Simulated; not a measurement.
**CsScCl3: one candidate structure**

Where does CsScCl3 go from the start given, CeGa3Cu type (I4mm, No. 107)?

Method: DFT PBE, scalar-relativistic, plane waves, PAW.

### Step 1. The starting structure

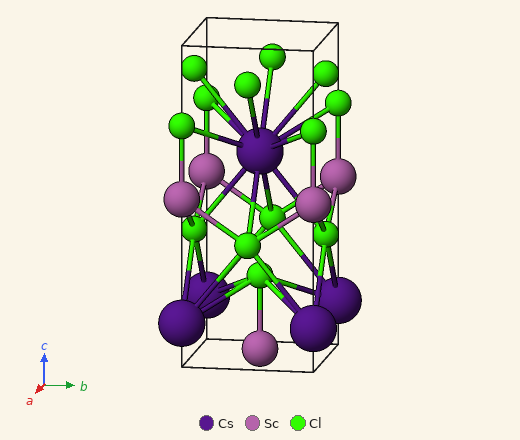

Start, viewed slightly off an axis; caesium purple, scandium pink, chlorine green. Atoms on the faces are drawn again on the opposite ones. The cell drawn here is the conventional one.

Coordinates:

```
CELL_PARAMETERS angstrom
-2.42248 2.42248 5.95098
2.42248 -2.42248 5.95098
2.42248 2.42248 -5.95098
ATOMIC_POSITIONS crystal
Cs 0.13650 0.13650 0.00000
Sc 0.52210 0.52210 0.00000
Cl 0.88580 0.38580 0.50000
Cl 0.38580 0.88580 0.50000
Cl 0.75040 0.75040 0.00000
```

### Step 2. Quick check of gap, pressure and forces

input.yaml

```yaml
crystal:
  lattice:
    - [-2.4224815923, 2.4224815923, 5.9509790935]
    - [2.4224815923, -2.4224815923, 5.9509790935]
    - [2.4224815923, 2.4224815923, -5.9509790935]
  atoms:
    - { symbol: Cs, position: [0.1365, 0.1365, 0.0] }
    - { symbol: Sc, position: [0.5221, 0.5221, 0.0] }
    - { symbol: Cl, position: [0.8858, 0.3858, 0.5] }
    - { symbol: Cl, position: [0.3858, 0.8858, 0.5] }
    - { symbol: Cl, position: [0.7504, 0.7504, 0.0] }
basis:
  ecutwfc: 420
kpoints:
  mp_grid: { grid: [6, 6, 6] }
hamiltonian:
  xc: pbe
scf:
  occupations: { method: gaussian, width: 0.1 }
  lower_state_search: "off"
output:
  forces: true
  stress: true
  eigenvalues: true
```

Command:

```
> dft run input.yaml --threads 1 --pin off --max-ram 2560MiB --backend cpu --events-out ev --progress --plain --runs-dir out
```

Output, cut to the lines that bear on the results:

```text
Warning: RAYON_NUM_THREADS=1 ignored (pool sized by the plan → 1); use --threads N
[...]
Pseudopotentials: kind: paw
Pseudopotential: Cs, paw, valence charge 9, recommended cutoff 420 eV (normal), Cs.paw
Pseudopotential: Sc, paw, valence charge 11, recommended cutoff 420 eV (normal), Sc.paw
Pseudopotential: Cl, paw, valence charge 7, recommended cutoff 420 eV (normal), Cl.paw
Functional definition: PBE
[...]
Crystal: 5 atoms, lattice volume = 139.691 Å³
Basis set: ecut = 420 eV, 2751 PW (Γ), FFT grids on a1+a3, a2+a3, a3, exchange–correlation on 72×72×96 points (8 copies of the dense FFT grid, shifted against one another)
Bands: 26, of which v1, the nominal top of the filled ones, is band 21 counted from 1 (20 counted from 0)
[...]
SCF converged after 8 iterations
Free energy (F): -11050.518331 eV
[...]
E sigma→0 (E₀):  -11050.492573 eV
Entropy (-TS):   -0.051516 eV (-10.303 meV/atom)
Fermi energy:    7.107741 eV
[...]
--- Forces (eV/Å), atoms counted from 1 ---
  atom   1  Cs     0.00000000    -0.00000000     0.33169131
  atom   2  Sc    -0.00000000    -0.00000000    -1.21123811
  atom   3  Cl     0.00000000     0.00000000     2.48961874
  atom   4  Cl     0.00000000     0.00000000     2.48961874
  atom   5  Cl    -0.00000000     0.00000000    -4.09991196
[...]
--- Stress (GPa, compression-positive) ---
        3.389503      -0.000000      -0.000000
       -0.000000       3.389503      -0.000000
       -0.000000      -0.000000      -8.103535
  P = ⅓ Tr σ = -0.4415 GPa (-4.415 kbar)
--- Band table (eV; the first three rows and the last of 30) ---
[... band rows left out ...]
[...]
```

It took 8.6 s on 1 thread of Arm Neoverse V2, shared host; peak memory 0.39 GiB.

From the probe: pressure -0.4 GPa, largest force 4.10 eV/Å, gap on this mesh none (metal). With stress or forces this large, a rough relaxation on a coarse mesh goes ahead of the careful one.

[end of part 1 of 4]
